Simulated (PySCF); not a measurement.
# Geometry relaxation, with input and output: C2Cl4In2N2S2 (part 2 of 2)

Continued. System: C2Cl4In2N2S2. Method: PBE0-D3(BJ)/def2-SVP geometry optimisation, gas phase (PySCF 2.14.0). It belongs to a series of runs on one base structure; here: bridge NCS.

Geometry of the input (Å):
```
In 1.6631  -0.2602  0.5412
Cl 2.2515  1.6447  1.6658
Cl 2.4810  -2.1669  -0.0793
N  -0.3683  -0.6466  1.2192
C  -0.9877  -0.5845  2.2915
S  -1.6391  -0.4516  3.7169
In -1.3191  -0.6297  -0.8236
Cl -3.0103  0.8840  -0.7901
Cl -1.0273  -2.6740  -1.6305
N  0.4928  0.5433  -1.2418
C  0.6523  1.5095  -1.9500
S  0.9264  2.7491  -2.8683
```

## Trajectory as extended XYZ, continued
```
12
Properties=species:S:1:pos:R:3:forces:R:3 step=13 energy=-87114.87084
In    1.5913    0.2834    0.5359   -0.0440   0.0314   0.0037
Cl    2.2957    2.3361    1.3482    0.0033   0.0432  -0.0096
Cl    2.8860   -1.6143    0.2361    0.0401  -0.0552   0.0071
N    -0.3672   -0.3581    1.3511    0.0199  -0.0750   0.0325
C    -0.6867   -0.7254    2.4715    0.0189   0.0187  -0.0146
S    -1.0952   -1.1902    3.9018   -0.0071   0.0147  -0.0014
In   -1.5103   -0.4368   -0.5387   -0.0074   0.0510  -0.0276
Cl   -3.1940    1.1584   -0.5376   -0.0018  -0.0075   0.0089
Cl   -1.6910   -2.6165   -1.3156    0.0315  -0.0150   0.0093
N     0.3555    0.4953   -1.2758   -0.0656  -0.0402   0.0116
C     0.6060    0.9796   -2.3673    0.0225   0.0465  -0.0352
S     0.9253    1.6058   -3.7585   -0.0102  -0.0127   0.0153
12
Properties=species:S:1:pos:R:3:forces:R:3 step=14 energy=-87114.86917
In    1.5906    0.2622    0.5342   -0.0175   0.0080   0.0018
Cl    2.2988    2.3218    1.3250   -0.0030   0.0349   0.0020
Cl    2.8839   -1.6398    0.2454    0.0336  -0.0375  -0.0018
N    -0.3644   -0.3882    1.3442   -0.0022  -0.0402  -0.0118
C    -0.7073   -0.7179    2.4687    0.0181   0.0161   0.0173
S    -1.1468   -1.1339    3.9051   -0.0044   0.0039  -0.0003
In   -1.5005   -0.4673   -0.5543    0.0210   0.0825   0.0018
Cl   -3.1858    1.1250   -0.5491   -0.0139  -0.0122   0.0036
Cl   -1.6368   -2.6494   -1.3244    0.0162  -0.0243  -0.0049
N     0.3574    0.4910   -1.2774   -0.0679  -0.0610   0.0038
C     0.6032    1.0166   -2.3506    0.0410   0.0457  -0.0207
S     0.9231    1.6971   -3.7159   -0.0211  -0.0158   0.0092
12
Properties=species:S:1:pos:R:3:forces:R:3 step=15 energy=-87114.86908
In    1.5929    0.2546    0.5282    0.0097  -0.0120  -0.0036
Cl    2.2965    2.3235    1.3029   -0.0096   0.0044  -0.0014
Cl    2.8900   -1.6491    0.2455    0.0113  -0.0003  -0.0031
N    -0.3569   -0.4006    1.3432   -0.0092  -0.0284  -0.0241
C    -0.7052   -0.7107    2.4714    0.0093   0.0235   0.0220
S    -1.1544   -1.0992    3.9126    0.0020  -0.0041  -0.0025
In   -1.4957   -0.4809   -0.5565    0.0029   0.0653   0.0186
Cl   -3.1952    1.0965   -0.5447   -0.0083  -0.0042   0.0004
Cl   -1.6059   -2.6660   -1.3223    0.0048  -0.0149  -0.0056
N     0.3516    0.4868   -1.2807   -0.0215  -0.0420   0.0009
C     0.5929    1.0307   -2.3461    0.0226   0.0207  -0.0035
S     0.9050    1.7316   -3.7025   -0.0139  -0.0079   0.0020
12
Properties=species:S:1:pos:R:3:forces:R:3 step=16 energy=-87114.87015
In    1.5956    0.2559    0.5201    0.0225  -0.0248  -0.0061
Cl    2.2917    2.3320    1.2841   -0.0094  -0.0124  -0.0044
Cl    2.8986   -1.6460    0.2387   -0.0037   0.0206  -0.0010
N    -0.3492   -0.3997    1.3458   -0.0053  -0.0243  -0.0179
C    -0.6900   -0.7059    2.4775   -0.0005   0.0243   0.0127
S    -1.1318   -1.0894    3.9222    0.0061  -0.0047  -0.0011
In   -1.4976   -0.4793   -0.5484   -0.0253   0.0313   0.0194
Cl   -3.2072    1.0878   -0.5310    0.0003   0.0039  -0.0004
Cl   -1.6057   -2.6667   -1.3121    0.0033  -0.0001   0.0001
N     0.3436    0.4824   -1.2838    0.0196  -0.0130  -0.0063
C     0.5822    1.0251   -2.3507   -0.0056  -0.0033   0.0088
S     0.8853    1.7211   -3.7113   -0.0020   0.0025  -0.0038
12
Properties=species:S:1:pos:R:3:forces:R:3 step=17 energy=-87114.87143
In    1.6019    0.2427    0.5089    0.0285  -0.0324  -0.0097
Cl    2.2953    2.3218    1.2692   -0.0070  -0.0204  -0.0068
Cl    2.9084   -1.6575    0.2244   -0.0174   0.0348   0.0018
N    -0.3405   -0.4048    1.3459    0.0002  -0.0113  -0.0120
C    -0.6751   -0.6966    2.4833   -0.0116   0.0154   0.0007
S    -1.1110   -1.0642    3.9339    0.0092  -0.0037   0.0043
In   -1.5012   -0.4739   -0.5409   -0.0562  -0.0154   0.0167
Cl   -3.2192    1.0846   -0.5172    0.0125   0.0103   0.0000
Cl   -1.6121   -2.6626   -1.3062    0.0024   0.0163   0.0081
N     0.3377    0.4735   -1.2878    0.0656   0.0240  -0.0134
C     0.5709    1.0253   -2.3516   -0.0390  -0.0306   0.0199
S     0.8603    1.7290   -3.7108    0.0128   0.0130  -0.0098
12
Properties=species:S:1:pos:R:3:forces:R:3 step=18 energy=-87114.87246
In    1.6065    0.2357    0.4956    0.0174  -0.0261  -0.0091
Cl    2.2932    2.3193    1.2480    0.0017  -0.0152  -0.0019
Cl    2.9161   -1.6603    0.2074   -0.0133   0.0236   0.0041
N    -0.3324   -0.4039    1.3484    0.0049  -0.0014   0.0048
C    -0.6546   -0.6890    2.4912   -0.0125   0.0033  -0.0124
S    -1.0734   -1.0517    3.9479    0.0079   0.0037   0.0056
In   -1.5095   -0.4656   -0.5268   -0.0586  -0.0352   0.0048
Cl   -3.2250    1.0956   -0.4983    0.0174   0.0114  -0.0002
Cl   -1.6320   -2.6555   -1.2897    0.0028   0.0188   0.0102
N     0.3306    0.4646   -1.2924    0.0648   0.0340  -0.0166
C     0.5581    1.0138   -2.3587   -0.0496  -0.0312   0.0207
S     0.8379    1.7141   -3.7216    0.0170   0.0143  -0.0098
12
Properties=species:S:1:pos:R:3:forces:R:3 step=19 energy=-87114.87290
In    1.6174    0.1948    0.4750   -0.0048   0.0010  -0.0086
Cl    2.3091    2.2752    1.2314    0.0087  -0.0029   0.0012
Cl    2.9231   -1.6993    0.1774   -0.0054   0.0006   0.0053
N    -0.3231   -0.4200    1.3444    0.0049   0.0229   0.0172
C    -0.6389   -0.6694    2.4974   -0.0077  -0.0193  -0.0221
S    -1.0461   -0.9925    3.9667    0.0036   0.0101   0.0085
In   -1.5203   -0.4578   -0.5167   -0.0377  -0.0628  -0.0108
Cl   -3.2229    1.1159   -0.4830    0.0177   0.0081   0.0003
Cl   -1.6573   -2.6473   -1.2806   -0.0019   0.0154   0.0107
N     0.3280    0.4450   -1.3003    0.0506   0.0362  -0.0010
C     0.5421    1.0195   -2.3558   -0.0455  -0.0175   0.0048
S     0.8044    1.7531   -3.7048    0.0174   0.0083  -0.0055
12
Properties=species:S:1:pos:R:3:forces:R:3 step=20 energy=-87114.87280
In    1.6148    0.1982    0.4777   -0.0087   0.0088  -0.0052
Cl    2.3084    2.2774    1.2345    0.0078   0.0026   0.0039
Cl    2.9187   -1.6967    0.1832    0.0034  -0.0098   0.0023
N    -0.3266   -0.4188    1.3441    0.0002   0.0159   0.0119
C    -0.6446   -0.6707    2.4958    0.0004  -0.0123  -0.0121
S    -1.0524   -0.9951    3.9647    0.0008   0.0088   0.0038
In   -1.5202   -0.4629   -0.5194   -0.0077  -0.0327  -0.0099
Cl   -3.2133    1.1202   -0.4897    0.0055   0.0023   0.0006
Cl   -1.6567   -2.6522   -1.2797   -0.0027   0.0037   0.0044
N     0.3303    0.4467   -1.2996    0.0135   0.0099   0.0021
C     0.5444    1.0189   -2.3562   -0.0181   0.0020  -0.0003
S     0.8125    1.7524   -3.7044    0.0054   0.0007  -0.0013
12
Properties=species:S:1:pos:R:3:forces:R:3 step=21 energy=-87114.87281
In    1.6142    0.1988    0.4776   -0.0057   0.0097  -0.0048
Cl    2.3094    2.2777    1.2345    0.0053   0.0005   0.0029
Cl    2.9185   -1.6965    0.1850    0.0019  -0.0075   0.0011
N    -0.3271   -0.4188    1.3437    0.0004   0.0107   0.0009
C    -0.6454   -0.6698    2.4954    0.0005  -0.0038   0.0012
S    -1.0530   -0.9902    3.9653    0.0002   0.0046   0.0008
In   -1.5201   -0.4665   -0.5203    0.0022  -0.0225  -0.0071
Cl   -3.2105    1.1192   -0.4907    0.0004   0.0014  -0.0002
Cl   -1.6562   -2.6559   -1.2788   -0.0027  -0.0008   0.0020
N     0.3301    0.4464   -1.3001    0.0034   0.0027   0.0025
C     0.5431    1.0190   -2.3566   -0.0058   0.0067   0.0007
S     0.8125    1.7538   -3.7040    0.0000  -0.0017   0.0000
12
Properties=species:S:1:pos:R:3:forces:R:3 step=22 energy=-87114.87288
In    1.6140    0.1994    0.4773   -0.0025   0.0076  -0.0045
Cl    2.3102    2.2780    1.2343    0.0038  -0.0007   0.0021
Cl    2.9186   -1.6962    0.1855   -0.0005  -0.0042   0.0009
N    -0.3270   -0.4187    1.3436   -0.0005   0.0068   0.0003
C    -0.6452   -0.6691    2.4954    0.0005   0.0017   0.0024
S    -1.0526   -0.9872    3.9659    0.0002   0.0022  -0.0004
In   -1.5200   -0.4682   -0.5206    0.0040  -0.0193  -0.0053
Cl   -3.2100    1.1179   -0.4911   -0.0001   0.0005  -0.0004
Cl   -1.6562   -2.6578   -1.2783   -0.0024  -0.0011   0.0017
N     0.3298    0.4461   -1.3003    0.0011   0.0011   0.0021
C     0.5422    1.0190   -2.3568   -0.0024   0.0071   0.0013
S     0.8116    1.7541   -3.7040   -0.0013  -0.0017  -0.0003
```

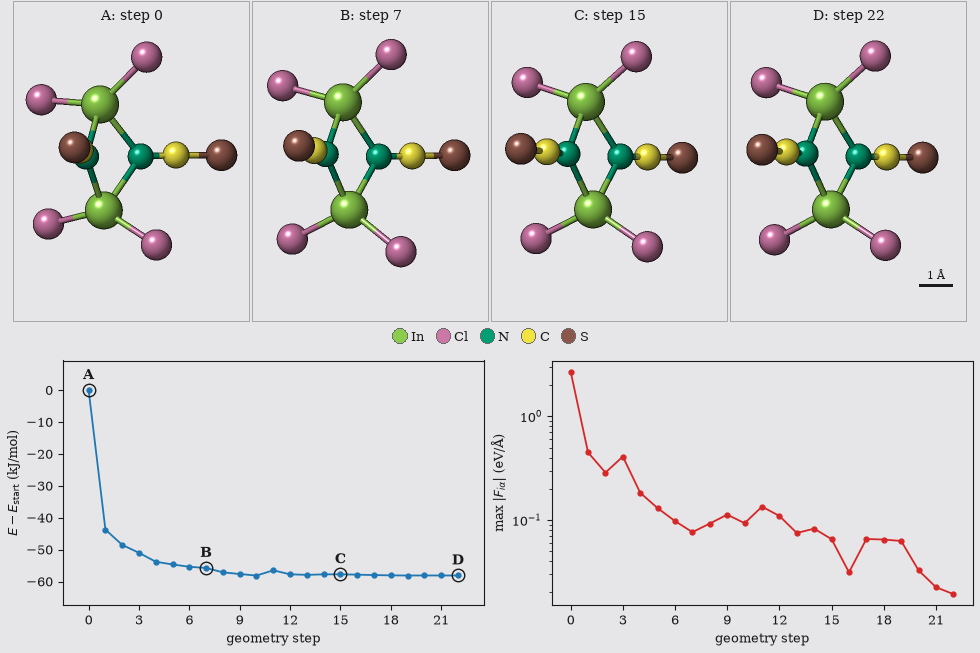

Fig. 1: Frames of the relaxation (ball-and-stick view, seen at a tilt) above the curves, on which the letters mark them (steps are counted from 0).

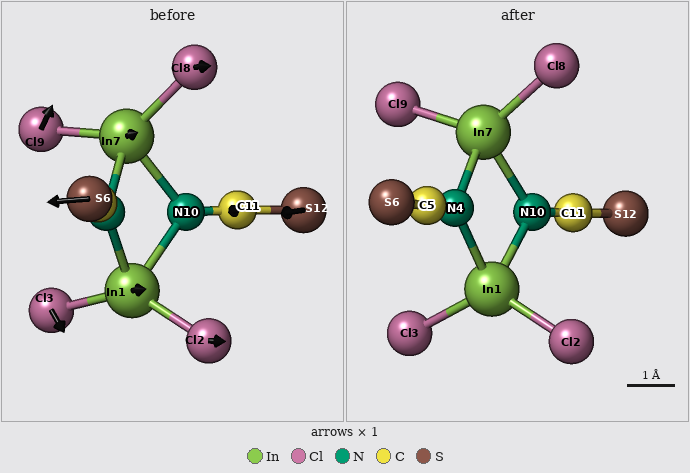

Fig. 2: Before (left) and after (right) the relaxation, at one scale (ball-and-stick view, seen at a tilt). The black arrows give the displacements, at true length. Over 22 geometry steps the energy falls by 58.1 kJ/mol. Largest force component: 2.7 eV/Å at the start, 0.019 eV/Å at the end. The largest move after the best rigid fit is that of S6, 0.95 Å. Largest moves by element: S 0.95 Å, Cl 0.63 Å, In 0.38 Å, C 0.36 Å, N 0.14 Å. Among the contacts that change: In1–Cl3 2.166 → 2.320 Å, In7–Cl9 2.217 → 2.321 Å, In1–N10 2.279 → 2.207 Å, In7–Cl8 2.270 → 2.318 Å. Among the angles that change: Cl2–In1–Cl3 140.9° → 127.2°, Cl2–In1–N4 103.6° → 112.7°, Cl8–In7–Cl9 135.9° → 127.4°. (Atoms are counted from 1 in the order of the input.)

## Key numbers

- outcome: converged
- total energy: −3201.412556 hartree
- dipole moment: 0.63 D
- point group: Cs
- wall time: 21 min
- peak memory: 1.5 GiB

Hardware used: one thread of Arm Neoverse V1. The host was shared with other jobs.
